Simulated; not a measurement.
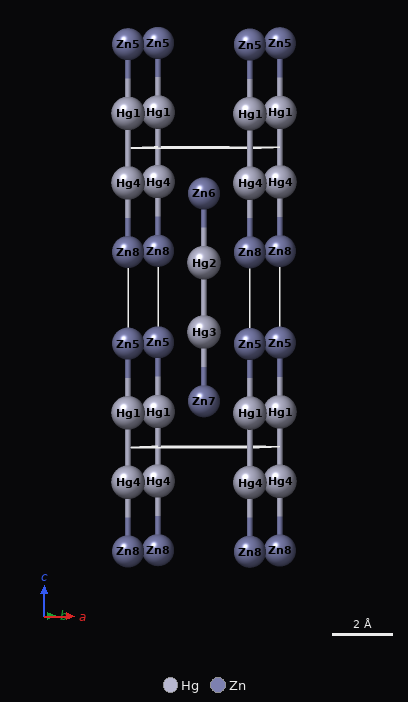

The structure as given in the input (ball-and-stick view of the cell of the calculation, seen at an oblique angle; atoms are numbered from 1 in the order of the input). Near neighbours in the crystal (not all of them lie inside the picture): Hg has 1 Hg at 2.32 Å and 1 Zn at 2.31 Å; Zn has 1 Hg at 2.31 Å.

# ZnHg: molecular dynamics (part 1 of 3)

System: ZnHg (I4/mmm, 8 atoms in the cell).
Method: DFT with PBE, PAW plane waves, no spin polarisation.

The structure is a generated one, with these elements put on the sites of a known structure type; it need not be a known phase. Figures and captions count atoms from 1; the log counts them from 0 in places.

Input file
```yaml
crystal:
  lattice:
    - [4.188439, 0.0, 0.0]
    - [0.0, 4.188439, 0.0]
    - [0.0, 0.0, 9.994729]
  atoms:
    - { symbol: Hg, position: [0.0, 0.0, 0.116] }
    - { symbol: Hg, position: [0.5, 0.5, 0.616] }
    - { symbol: Hg, position: [0.5, 0.5, 0.384] }
    - { symbol: Hg, position: [0.0, 0.0, 0.884] }
    - { symbol: Zn, position: [0.0, 0.0, 0.347] }
    - { symbol: Zn, position: [0.5, 0.5, 0.847] }
    - { symbol: Zn, position: [0.5, 0.5, 0.153] }
    - { symbol: Zn, position: [0.0, 0.0, 0.653] }
kpoints:
  mp_grid: { grid: [4, 4, 2] }
magnetization:
  spin_polarized: false
scf:
  occupations: { method: cold, width: 0.15 }
hamiltonian:
  pseudopotentials: { kind: paw }
  xc: pbe
basis:
  ecutwfc: 420
md:
  timestep: 0.5
  n_steps: 30
  ensemble: nvt_langevin
  temperature: 300.0
  initial_velocities: maxwell_boltzmann
  seed: 107878
```

Hardware: 2 threads of Arm Neoverse N1, 98 GiB of memory available, shared host.

Run as:
```bash
dft run input.yaml --threads 2 --pin off --max-ram 2560MiB --backend cpu --events-out ev --progress --plain --runs-dir out
```

Output
```
Warning: md: disabling space-group detection — thermal motion breaks the input geometry's symmetry, so no spatial operation reduces the k-mesh or symmetrises the density; time reversal is kept, so that k and −k are solved as one point where they differ and the mesh holds both, and exact exchange and, on two spinor components, a DFT+U term hold to it where the run has them: on two components no moment then forms, and a state that bears one, which a typed moment (crystal.atoms[].spin; refused beside efield: under a hybrid functional) reaches, can lie lower, under hf by electronvolts; crystal.symmetry.detect: false (a key that needs symmetry detection or time reversal refuses this as the deck is read) with time_reversal: false beside it drops time reversal too
Engine: dft, aarch64-unknown-linux-gnu
Pseudopotentials: kind: paw
Pseudopotential: Hg, paw, valence charge 20, recommended cutoff 420 eV (normal), Hg.paw
Pseudopotential: Zn, paw, valence charge 12, recommended cutoff 420 eV (normal), Zn.paw
Functional definition: PBE
  parameter kappa = 0.804
  parameter beta = 0.06672455060314922
  exchange = pbe_x(kappa = kappa, mu = beta*pi^2/3)
  correlation = pbe_c(beta = beta)
Crystal: 8 atoms, lattice volume = 175.338 Å³
Basis set: ecut = 420 eV, 3377 PW (Γ), exchange–correlation on 60×60×144 points (8 copies of the dense FFT grid, shifted against one another)
Bands: 77, of which v1, the nominal top of the filled ones, is band 64 counted from 1 (63 counted from 0)
Symmetry: 1 space group operations
k-points: 20 of 32 (time reversal used)
Non-local potential: Hg, projectors of the file, l = 0: 3, l = 1: 2, l = 2: 2, l = 3: 1
Non-local potential: Zn, projectors of the file, l = 0: 2, l = 1: 2, l = 2: 3, l = 3: 1
PAW form: soft (Blöchl's): semilocal exchange-correlation on the pseudo side does not see the compensation charge
PAW one-centre angular grid: Hg, 590 points (default); XC on 64 Gauss nodes
PAW one-centre angular grid: Zn, 590 points (default); XC on 64 Gauss nodes
Initial density: superposition of atomic densities (neutral atoms: chi_scale 0, normalization atom), corrected by the library's trained network
Initial wavefunctions: pseudopotential atomic-orbital guess
Functional: x = pbe(κ = 0.804, μ = 0.2195149727645171), c = pbe(β = 0.06672455060314922)
SCF iter   1: F=—  HF=-68524.434849 eV  |F-HF|=—  |Δ(HF+E_count)|=         —  Δρ=2.23e-3  dr2=1.90e-2  ethr=1.77e-3  ⟨swp⟩=8.2  Hψ=6367  notcnv=0  defer=9
preconditioner: auto → Resta (q_TF=auto, 2.589 Å⁻¹)  ε∞=7.3  [insulator: Δε(μ)=0.153 eV  Ē_g=10.975 eV  σ=0.150 eV  W_gap=0.68  n_scr=56 (ndim 8)  ℏωp=27.5 eV  f_vac=0.003  D(μ)=4.31/eV (n_scr^D=26)  ε∞_Penn≈7.3]
SCF iter   2: F=—  HF=-68524.433681 eV  |F-HF|=—  |Δ(HF+E_count)|=   1.17e-3  S|Δr|=    0.00e0  Δρ=1.07e-3  dr2=5.40e-3  ethr=1.49e-5  ⟨swp⟩=1.9  Hψ=2275  notcnv=0  defer=8
SCF iter   3: F=—  HF=-68524.432809 eV  |F-HF|=—  |Δ(HF+E_count)|=   8.72e-4  S|Δr|=    0.00e0  Δρ=8.52e-4  dr2=9.71e-4  ethr=4.22e-6  ⟨swp⟩=2.0  Hψ=2271  notcnv=0  defer=8
SCF iter   4: F=—  HF=-68524.432358 eV  |F-HF|=—  |Δ(HF+E_count)|=   4.51e-4  S|Δr|=    0.00e0  Δρ=2.39e-4  dr2=1.39e-4  ethr=7.58e-7  ⟨swp⟩=2.0  Hψ=2352  notcnv=0  defer=8
SCF iter   5: F=—  HF=-68524.432348 eV  |F-HF|=—  |Δ(HF+E_count)|=   9.50e-6  S|Δr|=    0.00e0  Δρ=8.51e-5  dr2=1.62e-5  ethr=1.08e-7  ⟨swp⟩=2.0  Hψ=2270  notcnv=0  defer=8
SCF iter   6: F=—  HF=-68524.432323 eV  |F-HF|=—  |Δ(HF+E_count)|=   2.52e-5  S|Δr|=    0.00e0  Δρ=2.92e-5  dr2=1.95e-6  ethr=1.27e-8  ⟨swp⟩=2.0  Hψ=2438  notcnv=0  defer=8
SCF iter   7: F=—  HF=-68524.432309 eV  |F-HF|=—  |Δ(HF+E_count)|=   1.43e-5  S|Δr|=    0.00e0  Δρ=8.42e-6  dr2=1.24e-7  ethr=1.53e-9  ⟨swp⟩=2.0  Hψ=2409  notcnv=0  defer=8
SCF iter   8: F=—  HF=-68524.432309 eV  |F-HF|=—  |Δ(HF+E_count)|=   3.11e-8  S|Δr|=    0.00e0  Δρ=2.38e-6  dr2=1.64e-8  ethr=9.71e-11  ⟨swp⟩=2.0  Hψ=2517  notcnv=0  defer=8
SCF iter   9: F=-68524.432309 eV  HF=-68524.432309 eV  |F-HF|=1.46e-11  |Δ(HF+E_count)|=   3.83e-9  S|Δr|=    0.00e0  Δρ=8.77e-7  dr2=1.54e-9  ethr=6.25e-12  ⟨swp⟩=4.0  Hψ=5124  notcnv=0
SCF 1 converged in 9 iterations: F = -68524.432309 eV  dr2 = 1.54e-9
  greatest PAW one-centre occupation: 1.000 electrons in one spin orbital (limit 2), on the Hg atom at site 2 (counted from 0), in its partial waves of l = 0
md step     0: t =     0.00 fs  T =   262.5 K  F+E_penalty+E_count = -68524.43230862 eV  E_kin = 0.271446 eV  (9 SCF iters)
Initial density: handed on by an earlier stage of this run
Initial wavefunctions: those handed on with the density
iter 1 solved again at ethr=7.57e-8 eV; its pass at ethr=3.10e-3 eV (dr2=9.69e-5 eV) is discarded
SCF iter   1: F=—  HF=-68524.430275 eV  |F-HF|=—  |Δ(HF+E_count)|=         —  Δρ=8.48e-5  dr2=8.20e-6  ethr=7.57e-8  ⟨swp⟩=2.1  Hψ=6178  notcnv=0
preconditioner: auto → Resta (q_TF=auto, 2.589 Å⁻¹)  ε∞=7.3  [insulator: Δε(μ)=0.155 eV  Ē_g=10.976 eV  σ=0.150 eV  W_gap=0.69  n_scr=56 (ndim 8)  ℏωp=27.5 eV  f_vac=0.001  D(μ)=4.25/eV (n_scr^D=26)  ε∞_Penn≈7.3]
SCF iter   2: F=—  HF=-68524.430250 eV  |F-HF|=—  |Δ(HF+E_count)|=   2.46e-5  S|Δr|=    0.00e0  Δρ=4.18e-5  dr2=1.87e-6  ethr=6.41e-9  ⟨swp⟩=2.0  Hψ=2366  notcnv=0
SCF iter   3: F=—  HF=-68524.430250 eV  |F-HF|=—  |Δ(HF+E_count)|=   3.77e-7  S|Δr|=    0.00e0  Δρ=9.67e-6  dr2=1.23e-7  ethr=1.46e-9  ⟨swp⟩=2.0  Hψ=2500  notcnv=0
SCF iter   4: F=—  HF=-68524.430250 eV  |F-HF|=—  |Δ(HF+E_count)|=   1.79e-8  S|Δr|=    0.00e0  Δρ=5.82e-6  dr2=3.85e-8  ethr=9.58e-11  ⟨swp⟩=2.0  Hψ=2504  notcnv=0
SCF iter   5: F=—  HF=-68524.430250 eV  |F-HF|=—  |Δ(HF+E_count)|=   6.53e-9  S|Δr|=    0.00e0  Δρ=2.04e-6  dr2=8.59e-9  ethr=3.01e-11  ⟨swp⟩=2.0  Hψ=2281  notcnv=0
SCF iter   6: F=-68524.430250 eV  HF=-68524.430250 eV  |F-HF|=3.64e-10  |Δ(HF+E_count)|=  8.00e-10  S|Δr|=    0.00e0  Δρ=7.33e-7  dr2=1.13e-9  ethr=6.25e-12  ⟨swp⟩=4.0  Hψ=4550  notcnv=0
SCF 2 converged in 6 iterations: F = -68524.430250 eV  dr2 = 1.13e-9
md step     1: t =     0.50 fs  T =   250.9 K  F+E_penalty+E_count = -68524.43024995 eV  E_kin = 0.259410 eV  (6 SCF iters)
[... from here on the SCF iterations and repeated set-up lines of each step are left out, up to the last step ...]
SCF 3 converged in 6 iterations: F = -68524.429781 eV  dr2 = 1.21e-9
md step     2: t =     1.00 fs  T =   272.7 K  F+E_penalty+E_count = -68524.42978110 eV  E_kin = 0.281985 eV  (6 SCF iters)
SCF 4 converged in 6 iterations: F = -68524.430777 eV  dr2 = 7.96e-10
md step     3: t =     1.50 fs  T =   272.9 K  F+E_penalty+E_count = -68524.43077706 eV  E_kin = 0.282236 eV  (6 SCF iters)
SCF 5 converged in 6 iterations: F = -68524.433397 eV  dr2 = 8.34e-10
md step     4: t =     2.00 fs  T =   265.2 K  F+E_penalty+E_count = -68524.43339682 eV  E_kin = 0.274277 eV  (6 SCF iters)
SCF 6 converged in 3 iterations: F = -68524.437785 eV  dr2 = 1.01e-9
md step     5: t =     2.50 fs  T =   273.7 K  F+E_penalty+E_count = -68524.43778541 eV  E_kin = 0.283015 eV  (3 SCF iters)
SCF 7 converged in 3 iterations: F = -68524.443169 eV  dr2 = 1.68e-9
md step     6: t =     3.00 fs  T =   267.6 K  F+E_penalty+E_count = -68524.44316871 eV  E_kin = 0.276682 eV  (3 SCF iters)
SCF 8 converged in 3 iterations: F = -68524.449651 eV  dr2 = 6.53e-10
md step     7: t =     3.50 fs  T =   276.3 K  F+E_penalty+E_count = -68524.44965104 eV  E_kin = 0.285670 eV  (3 SCF iters)
SCF 9 converged in 3 iterations: F = -68524.458293 eV  dr2 = 1.32e-9
md step     8: t =     4.00 fs  T =   286.1 K  F+E_penalty+E_count = -68524.45829320 eV  E_kin = 0.295808 eV  (3 SCF iters)
SCF 10 converged in 3 iterations: F = -68524.469038 eV  dr2 = 2.31e-9
md step     9: t =     4.50 fs  T =   276.5 K  F+E_penalty+E_count = -68524.46903753 eV  E_kin = 0.285935 eV  (3 SCF iters)
SCF 11 converged in 6 iterations: F = -68524.481772 eV  dr2 = 8.73e-10
md step    10: t =     5.00 fs  T =   268.4 K  F+E_penalty+E_count = -68524.48177237 eV  E_kin = 0.277502 eV  (6 SCF iters)
SCF 12 converged in 3 iterations: F = -68524.495974 eV  dr2 = 3.59e-9
md step    11: t =     5.50 fs  T =   284.9 K  F+E_penalty+E_count = -68524.49597370 eV  E_kin = 0.294622 eV  (3 SCF iters)
SCF 13 converged in 3 iterations: F = -68524.511618 eV  dr2 = 1.05e-9
md step    12: t =     6.00 fs  T =   299.5 K  F+E_penalty+E_count = -68524.51161844 eV  E_kin = 0.309750 eV  (3 SCF iters)
SCF 14 converged in 3 iterations: F = -68524.529279 eV  dr2 = 2.56e-9
md step    13: t =     6.50 fs  T =   327.1 K  F+E_penalty+E_count = -68524.52927888 eV  E_kin = 0.338222 eV  (3 SCF iters)
SCF 15 converged in 2 iterations: F = -68524.548393 eV  dr2 = 7.92e-9
md step    14: t =     7.00 fs  T =   307.8 K  F+E_penalty+E_count = -68524.54839327 eV  E_kin = 0.318290 eV  (2 SCF iters)
SCF 16 converged in 3 iterations: F = -68524.568441 eV  dr2 = 2.61e-9
md step    15: t =     7.50 fs  T =   319.7 K  F+E_penalty+E_count = -68524.56844084 eV  E_kin = 0.330548 eV  (3 SCF iters)
SCF 17 converged in 3 iterations: F = -68524.590531 eV  dr2 = 2.18e-9
md step    16: t =     8.00 fs  T =   354.5 K  F+E_penalty+E_count = -68524.59053087 eV  E_kin = 0.366578 eV  (3 SCF iters)
SCF 18 converged in 3 iterations: F = -68524.614751 eV  dr2 = 2.12e-9
md step    17: t =     8.50 fs  T =   380.7 K  F+E_penalty+E_count = -68524.61475075 eV  E_kin = 0.393707 eV  (3 SCF iters)
SCF 19 converged in 2 iterations: F = -68524.639765 eV  dr2 = 6.89e-9
md step    18: t =     9.00 fs  T =   385.2 K  F+E_penalty+E_count = -68524.63976540 eV  E_kin = 0.398355 eV  (2 SCF iters)
SCF 20 converged in 3 iterations: F = -68524.665462 eV  dr2 = 5.11e-9
md step    19: t =     9.50 fs  T =   407.4 K  F+E_penalty+E_count = -68524.66546247 eV  E_kin = 0.421335 eV  (3 SCF iters)
SCF 21 converged in 5 iterations: F = -68524.691988 eV  dr2 = 7.22e-9
md step    20: t =    10.00 fs  T =   422.7 K  F+E_penalty+E_count = -68524.69198827 eV  E_kin = 0.437062 eV  (5 SCF iters)
SCF 22 converged in 3 iterations: F = -68524.719871 eV  dr2 = 7.46e-9
md step    21: t =    10.50 fs  T =   443.2 K  F+E_penalty+E_count = -68524.71987126 eV  E_kin = 0.458299 eV  (3 SCF iters)
SCF 23 converged in 3 iterations: F = -68524.749487 eV  dr2 = 2.29e-9
md step    22: t =    11.00 fs  T =   473.7 K  F+E_penalty+E_count = -68524.74948667 eV  E_kin = 0.489827 eV  (3 SCF iters)
SCF 24 converged in 3 iterations: F = -68524.781036 eV  dr2 = 2.30e-9
md step    23: t =    11.50 fs  T =   535.8 K  F+E_penalty+E_count = -68524.78103582 eV  E_kin = 0.554084 eV  (3 SCF iters)
SCF 25 converged in 2 iterations: F = -68524.814407 eV  dr2 = 7.47e-9
md step    24: t =    12.00 fs  T =   569.4 K  F+E_penalty+E_count = -68524.81440726 eV  E_kin = 0.588820 eV  (2 SCF iters)
SCF 26 converged in 3 iterations: F = -68524.848926 eV  dr2 = 3.59e-9
md step    25: t =    12.50 fs  T =   590.5 K  F+E_penalty+E_count = -68524.84892552 eV  E_kin = 0.610675 eV  (3 SCF iters)
SCF 27 converged in 3 iterations: F = -68524.884637 eV  dr2 = 3.84e-9
md step    26: t =    13.00 fs  T =   647.0 K  F+E_penalty+E_count = -68524.88463669 eV  E_kin = 0.669070 eV  (3 SCF iters)
SCF 28 converged in 3 iterations: F = -68524.921601 eV  dr2 = 1.80e-9
md step    27: t =    13.50 fs  T =   652.9 K  F+E_penalty+E_count = -68524.92160080 eV  E_kin = 0.675191 eV  (3 SCF iters)
SCF 29 converged in 3 iterations: F = -68524.959368 eV  dr2 = 1.07e-9
md step    28: t =    14.00 fs  T =   678.9 K  F+E_penalty+E_count = -68524.95936844 eV  E_kin = 0.702037 eV  (3 SCF iters)
SCF 30 converged in 3 iterations: F = -68524.997958 eV  dr2 = 1.17e-9
md step    29: t =    14.50 fs  T =   713.2 K  F+E_penalty+E_count = -68524.99795811 eV  E_kin = 0.737547 eV  (3 SCF iters)
iter 1 solved again at ethr=2.54e-7 eV; its pass at ethr=3.10e-3 eV (dr2=3.26e-4 eV) is discarded
SCF iter   1: F=—  HF=-68525.037861 eV  |F-HF|=—  |Δ(HF+E_count)|=         —  Δρ=1.72e-4  dr2=5.16e-5  ethr=2.54e-7  ⟨swp⟩=2.3  Hψ=6369  notcnv=0
preconditioner: auto → Resta (q_TF=auto, 2.589 Å⁻¹)  ε∞=7.3  [insulator: Δε(μ)=0.133 eV  Ē_g=10.945 eV  σ=0.150 eV  W_gap=0.60  n_scr=56 (ndim 8)  ℏωp=27.5 eV  f_vac=0.001  D(μ)=4.53/eV (n_scr^D=30)  ε∞_Penn≈7.3]
SCF iter   2: F=—  HF=-68525.037847 eV  |F-HF|=—  |Δ(HF+E_count)|=   1.44e-5  S|Δr|=    0.00e0  Δρ=8.44e-5  dr2=1.08e-5  ethr=4.03e-8  ⟨swp⟩=2.2  Hψ=2497  notcnv=0
SCF iter   3: F=—  HF=-68525.037839 eV  |F-HF|=—  |Δ(HF+E_count)|=   8.43e-6  S|Δr|=    0.00e0  Δρ=1.54e-5  dr2=2.90e-7  ethr=8.45e-9  ⟨swp⟩=2.0  Hψ=2494  notcnv=0
SCF iter   4: F=—  HF=-68525.037839 eV  |F-HF|=—  |Δ(HF+E_count)|=   5.35e-8  S|Δr|=    0.00e0  Δρ=1.32e-5  dr2=1.58e-7  ethr=2.27e-10  ⟨swp⟩=2.0  Hψ=2559  notcnv=0
SCF iter   5: F=—  HF=-68525.037839 eV  |F-HF|=—  |Δ(HF+E_count)|=   7.27e-8  S|Δr|=    0.00e0  Δρ=1.98e-6  dr2=8.49e-9  ethr=1.23e-10  ⟨swp⟩=2.0  Hψ=2432  notcnv=0
SCF iter   6: F=-68525.037839 eV  HF=-68525.037839 eV  |F-HF|=1.60e-10  |Δ(HF+E_count)|=  9.75e-10  S|Δr|=    0.00e0  Δρ=7.71e-7  dr2=1.08e-9  ethr=6.25e-12  ⟨swp⟩=4.0  Hψ=5122  notcnv=0
SCF 31 converged in 6 iterations: F = -68525.037839 eV  dr2 = 1.08e-9
md step    30: t =    15.00 fs  T =   742.3 K  F+E_penalty+E_count = -68525.03783852 eV  E_kin = 0.767630 eV  (6 SCF iters)
```

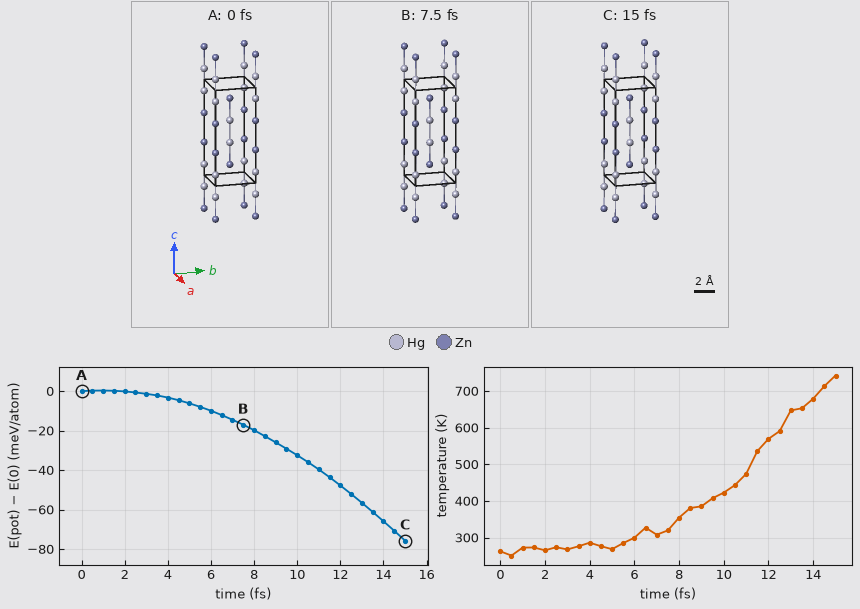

Frames of the molecular dynamics (ball-and-stick, simulation cell, seen slightly off an axis) above the curves, on which the letters mark them. The trajectory kept here has 31 frames over 15 fs. The temperature starts at 262 K, ranges from 251 to 742 K and averages 520 K over the second half. The potential energy ends 75.7 meV/atom below its first value. With the common drift removed, the root-mean-square displacement is 0.04 Å, and Zn5 has moved furthest (0.07 Å).

The run behind this (8 atoms in its input) took 6.3 min of wall time on 2 threads of Arm Neoverse N1. The machine was shared, and the program was a development build.
